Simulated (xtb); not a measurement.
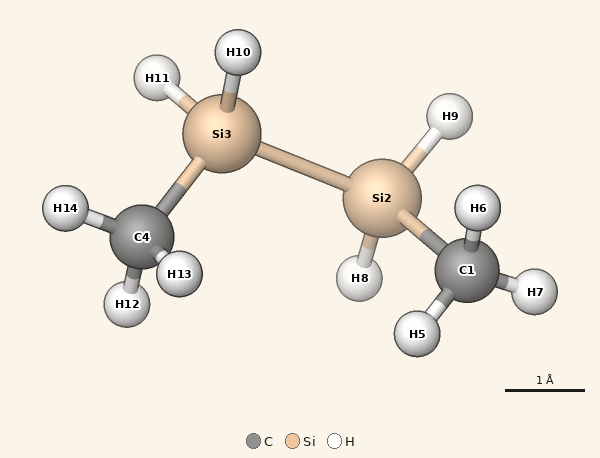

Figure 1. The starting structure (ball-and-stick view, seen at a tilt; atoms are numbered from 1 in the order of the input).

Run report: C$_{2}$H$_{10}$Si$_{2}$, geometry relaxation (part 1 of 3)

- system: C$_{2}$H$_{10}$Si$_{2}$, SMILES C[SiH2][SiH2]C
- method: GFN0-xTB (xtb 6.7.1 later snapshot)

Input file (struc.sdf)
```

     RDKit          3D

 14 13  0  0  0  0  0  0  0  0999 V2000
   -1.3747    1.7619   -0.4921 C   0  0  0  0  0  0  0  0  0  0  0  0
   -0.8835    0.5633    1.0588 Si  0  0  0  0  0  4  0  0  0  0  0  0
    1.1356   -0.6252    0.5991 Si  0  0  0  0  0  4  0  0  0  0  0  0
    1.0264   -1.6459   -0.9209 C   0  0  0  0  0  0  0  0  0  0  0  0
   -1.4372    1.1262   -1.4277 H   0  0  0  0  0  0  0  0  0  0  0  0
   -0.4952    2.4083   -0.5706 H   0  0  0  0  0  0  0  0  0  0  0  0
   -2.1881    2.2704   -0.2256 H   0  0  0  0  0  0  0  0  0  0  0  0
   -1.9662   -0.3786    1.1595 H   0  0  0  0  0  0  0  0  0  0  0  0
   -0.7678    1.4576    2.1864 H   0  0  0  0  0  0  0  0  0  0  0  0
    2.3327    0.2918    0.3981 H   0  0  0  0  0  0  0  0  0  0  0  0
    1.5625   -1.5066    1.7211 H   0  0  0  0  0  0  0  0  0  0  0  0
    0.0788   -2.3997   -0.8120 H   0  0  0  0  0  0  0  0  0  0  0  0
    0.8279   -1.0847   -1.7535 H   0  0  0  0  0  0  0  0  0  0  0  0
    1.9674   -2.2225   -1.1539 H   0  0  0  0  0  0  0  0  0  0  0  0
  2  1  1  0
  3  2  1  0
  4  3  1  0
  5  1  1  0
  6  1  1  0
  7  1  1  0
  8  2  1  0
  9  2  1  0
 10  3  1  0
 11  3  1  0
 12  4  1  0
 13  4  1  0
 14  4  1  0
M  END
$$$$
```

Launched with:
```bash
xtb struc.sdf --gfn 0 -v -c 0 --opt lax > out.txt 2> xtb.err
```

What the program printed
```
* xtb version 6.7.1
$$$$$$$$$$$$$$$$$$$$$$$$$$$$$$$$$$$$$$$$$$$$$$$$$$$$$$$$$$$$$$$$$$$$$$$$
 CONSTRAINTS & SCANS: DEBUG SECTION
$$$$$$$$$$$$$$$$$$$$$$$$$$$$$$$$$$$$$$$$$$$$$$$$$$$$$$$$$$$$$$$$$$$$$$$$
   ID    Z sym.   atoms
    1    6 C      1, 4
    2   14 Si     2, 3
    3    1 H      5-14
$$$$$$$$$$$$$$$$$$$$$$$$$$$$$$$$$$$$$$$$$$$$$$$$$$$$$$$$$$$$$$$$$$$$$$$$

           -------------------------------------------------
          |                Calculation Setup                |
           -------------------------------------------------

          program call               : xtb struc.sdf --gfn 0 -v -c 0 --opt lax
          coordinate file            : struc.sdf
          xtbhome directory          : .
          path for xtb               : [file]
          xcontrol input file        : struc.sdf
          omp threads                :                     1

           -------------------------------------------------
          |                 G F N 0 - x T B                 |
           -------------------------------------------------

      * Hamiltonian:
        H0-scaling (s, p, d)           2.000000    2.486800    2.270000
        zeta-weighting                 1.000000
      * Dispersion:
        s8                             2.850000
        a1                             0.800000
        a2                             4.600000
        s9                             0.000000
      * Repulsion:
        kExp                           1.500000
        rExp                           1.000000
      * Coulomb:
        alpha                          0.000000
        third order                    atomic
        anisotropic                    false
      * Polar bond correction:
        rad-shift                      0.053700
        strength                      -0.012900
        en-exp                         3.484700
        en-scale                       0.509700

          ...................................................
          :                      SETUP                      :
          :.................................................:
          :  # basis functions                  48          :
          :  # atomic orbitals                  46          :
          :  # shells                           30          :
          :  # electrons                        26          :
          :  electronic temp.          300.0000000     K    :
          :  accuracy                    1.0000000          :
          :  -> integral cutoff          0.2500000E+02      :
          :  -> integral neglect         0.1000000E-07      :
          ...................................................
  Checking positiv definite overlap ...  done.

         #    Occupation            Energy/Eh            Energy/eV
      -------------------------------------------------------------
         1        2.0000           -0.6423026             -17.4779
       ...           ...                  ...                  ...
         7        2.0000           -0.5252708             -14.2933
         8        2.0000           -0.5218136             -14.1993
         9        2.0000           -0.4775983             -12.9961
        10        2.0000           -0.4715737             -12.8322
        11        2.0000           -0.4464788             -12.1493
        12        2.0000           -0.4301596             -11.7052
        13        2.0000           -0.3794658             -10.3258 (HOMO)
        14                         -0.2557033              -6.9580 (LUMO)
        15                         -0.2494376              -6.7875
        16                         -0.2421934              -6.5904
        17                         -0.2161994              -5.8831
        18                         -0.1996633              -5.4331
       ...                                ...                  ...
        46                          1.1527195              31.3671
      -------------------------------------------------------------
                  HL-Gap            0.1237625 Eh            3.3677 eV
             Fermi-level            0.0000000 Eh            0.0000 eV

 EHT (total)                   0 d,  0 h,  0 min,  0.005 sec
 EHT setup                      ...        0 min,  0.000 sec (  2.030%)
 Coordination number            ...        0 min,  0.000 sec (  0.724%)
 EEQ model density              ...        0 min,  0.000 sec (  1.009%)
 D4 Dispersion                  ...        0 min,  0.000 sec (  3.452%)
 Integral evaluation            ...        0 min,  0.001 sec ( 29.519%)
 Cholesky factorization         ...        0 min,  0.000 sec (  1.284%)
 Zeroth order Hamiltonian       ...        0 min,  0.001 sec ( 12.231%)
 Gradient calculation           ...        0 min,  0.002 sec ( 46.710%)

         :::::::::::::::::::::::::::::::::::::::::::::::::::::
         ::                     SUMMARY                     ::
         :::::::::::::::::::::::::::::::::::::::::::::::::::::
         :: total energy             -13.409625271616 Eh    ::
         :: gradient norm              0.179294673110 Eh/a0 ::
         :: HOMO-LUMO gap              3.367747959092 eV    ::
         ::.................................................::
         :: HOMO orbital eigv.       -10.325789657078 eV    ::
         :: LUMO orbital eigv.        -6.958041697986 eV    ::
         ::.................................................::
         :: H0 energy                -13.523900890707 Eh    ::
         :: repulsion energy           0.196634357303 Eh    ::
         :: electrostat energy        -0.078799808745 Eh    ::
         :: -> Gsolv                   0.000000000000 Eh    ::
         ::    -> Gsasa                0.000000000000 Eh    ::
         ::    -> Gshift               0.000000000000 Eh    ::
         :: dispersion energy         -0.003558929467 Eh    ::
         :: short-range corr.          0.000000000000 Eh    ::
         :: add. restraining           0.000000000000 Eh    ::
         :: total charge               0.000000000000 e     ::
         ::.................................................::
         :: atomisation energy         2.628045596014 Eh    ::
         :::::::::::::::::::::::::::::::::::::::::::::::::::::

      -----------------------------------------------------------
     |                   =====================                   |
     |                        A N C O P T                        |
     |                   =====================                   |
     |               Approximate Normal Coordinate               |
     |                Rational Function Optimizer                |
      -----------------------------------------------------------

          ...................................................
          :                      SETUP                      :
          :.................................................:
          :   optimization level               lax          :
          :   max. optcycles                   200          :
          :   ANC micro-cycles                  20          :
          :   degrees of freedom                36          :
          :.................................................:
          :   RF solver                   davidson          :
          :   write xtbopt.log                true          :
          :   linear?                        false          :
          :   energy convergence         0.2000000E-04 Eh   :
          :   grad. convergence          0.2500000E-02 Eh/α :
          :   maximum RF displ.          1.0000000          :
          :   Hlow (freq-cutoff)         0.1000000E-01      :
          :   Hmax (freq-cutoff)         5.0000000          :
          :   S6 in model hess.         20.0000000          :
          ...................................................

generating ANC from exact Hessian ...
Using Lindh-Hessian (1995)
 Shifting diagonal of input Hessian by    9.9340809354955782E-003
 Lowest  eigenvalues of input Hessian
    0.000000    0.000000    0.000000    0.000000    0.000000    0.000000
    0.010000    0.010455    0.010766    0.011507    0.011797    0.013882
    0.014391    0.015403    0.017763    0.020885    0.021876    0.024274
 Highest eigenvalues
    0.670655    0.809880    0.998736    1.057153    1.202533    1.350028

........................................................................
.............................. CYCLE    1 ..............................
........................................................................
     Diagonalization            ...        0 min,  0.000 sec
 * total energy  :   -13.4096253 Eh     change        0.0000000E+00 Eh
   gradient norm :     0.1792947 Eh/α   predicted     0.0000000E+00 (   0.00%)
   displ. norm   :     0.3512710 α      lambda       -0.3886164E-01
   maximum displ.:     0.1538213 α      in ANC's #18, #17, #21, ...

........................................................................
.............................. CYCLE    2 ..............................
........................................................................
     Diagonalization            ...        0 min,  0.001 sec
 * total energy  :   -13.4337641 Eh     change       -0.2413880E-01 Eh
   gradient norm :     0.0634323 Eh/α   predicted    -0.2182842E-01 (  -9.57%)
   displ. norm   :     0.2514670 α      lambda       -0.1241226E-01
   maximum displ.:     0.1135827 α      in ANC's #26, #14, #25, ...

........................................................................
.............................. CYCLE    3 ..............................
........................................................................
     Diagonalization            ...        0 min,  0.001 sec
 * total energy  :   -13.4366750 Eh     change       -0.2910894E-02 Eh
   gradient norm :     0.0397117 Eh/α   predicted    -0.6598577E-02 ( 126.69%)
   displ. norm   :     0.1685700 α      lambda       -0.3779902E-02
   maximum displ.:     0.0957867 α      in ANC's #15, #17, #8, ...

........................................................................
.............................. CYCLE    4 ..............................
........................................................................
     Diagonalization            ...        0 min,  0.000 sec
 * total energy  :   -13.4386622 Eh     change       -0.1987218E-02 Eh
   gradient norm :     0.0059043 Eh/α   predicted    -0.1943656E-02 (  -2.19%)
   displ. norm   :     0.0452594 α      lambda       -0.8656262E-04
   maximum displ.:     0.0178535 α      in ANC's #9, #3, #15, ...

........................................................................
.............................. CYCLE    5 ..............................
........................................................................
     Diagonalization            ...        0 min,  0.000 sec
 * total energy  :   -13.4387149 Eh     change       -0.5267632E-04 Eh
   gradient norm :     0.0025415 Eh/α   predicted    -0.4336875E-04 ( -17.67%)
   displ. norm   :     0.0403732 α      lambda       -0.2918206E-04
   maximum displ.:     0.0219947 α      in ANC's #9, #3, #15, ...

........................................................................
.............................. CYCLE    6 ..............................
........................................................................
     Diagonalization            ...        0 min,  0.000 sec
 * total energy  :   -13.4387325 Eh     change       -0.1760655E-04 Eh
   gradient norm :     0.0009988 Eh/α   predicted    -0.1461546E-04 ( -16.99%)
   displ. norm   :     0.0332777 α      lambda       -0.6284347E-05
   maximum displ.:     0.0170003 α      in ANC's #3, #9, #1, ...

   *** GEOMETRY OPTIMIZATION CONVERGED AFTER 6 ITERATIONS ***

------------------------------------------------------------------------
 total energy gain   :        -0.0291072 Eh      -18.2650 kcal/mol
 total RMSD          :         0.1428175 a0        0.0756 Å
 total power (kW/mol):       -12.7368238 (step)-2459.0454 (real)
------------------------------------------------------------------------

 ANCopt (total)                0 d,  0 h,  0 min,  0.031 sec
 optimizer setup                ...        0 min,  0.000 sec (  0.224%)
 model hessian                  ...        0 min,  0.002 sec (  5.426%)
 ANC generation                 ...        0 min,  0.000 sec (  1.130%)
 coordinate transformation      ...        0 min,  0.000 sec (  0.159%)
 single point calculation       ...        0 min,  0.027 sec ( 88.437%)
 optimization log               ...        0 min,  0.000 sec (  1.482%)
 hessian update                 ...        0 min,  0.000 sec (  0.130%)
 rational function              ...        0 min,  0.001 sec (  2.021%)

================
 final structure:
================
 xtb: 6.7.1

 14 13  0     0  0            999 V2000
   -1.2735    1.6918   -0.4354 C   0  0  0  0  0  0  0  0  0  0  0  0
   -0.8273    0.5637    0.9859 Si  0  0  0  0  0  4  0  0  0  0  0  0
    1.1181   -0.5892    0.5990 Si  0  0  0  0  0  4  0  0  0  0  0  0
    0.9920   -1.6653   -0.9239 C   0  0  0  0  0  0  0  0  0  0  0  0
   -1.4247    1.1164   -1.3488 H   0  0  0  0  0  0  0  0  0  0  0  0
   -0.4771    2.4169   -0.6075 H   0  0  0  0  0  0  0  0  0  0  0  0
   -2.1928    2.2326   -0.2050 H   0  0  0  0  0  0  0  0  0  0  0  0
   -1.9672   -0.3254    1.1652 H   0  0  0  0  0  0  0  0  0  0  0  0
   -0.7976    1.4076    2.1718 H   0  0  0  0  0  0  0  0  0  0  0  0
    2.2574    0.2907    0.3761 H   0  0  0  0  0  0  0  0  0  0  0  0
    1.5140   -1.4732    1.6853 H   0  0  0  0  0  0  0  0  0  0  0  0
    0.1755   -2.3807   -0.8148 H   0  0  0  0  0  0  0  0  0  0  0  0
    0.8003   -1.0531   -1.8056 H   0  0  0  0  0  0  0  0  0  0  0  0
    1.9215   -2.2166   -1.0756 H   0  0  0  0  0  0  0  0  0  0  0  0
  2  1  1  0  0  0  0
  3  2  1  0  0  0  0
  4  3  1  0  0  0  0
  5  1  1  0  0  0  0
  6  1  1  0  0  0  0
  7  1  1  0  0  0  0
  8  2  1  0  0  0  0
  9  2  1  0  0  0  0
 10  3  1  0  0  0  0
 11  3  1  0  0  0  0
 12  4  1  0  0  0  0
 13  4  1  0  0  0  0
 14  4  1  0  0  0  0
M  END
$$$$

 Bond Distances (Angstroems)
```

The xtb run behind this (14 atoms in its input) needed 0.07 s on one thread of Arm Neoverse N1. The host was shared, so the time is rough.
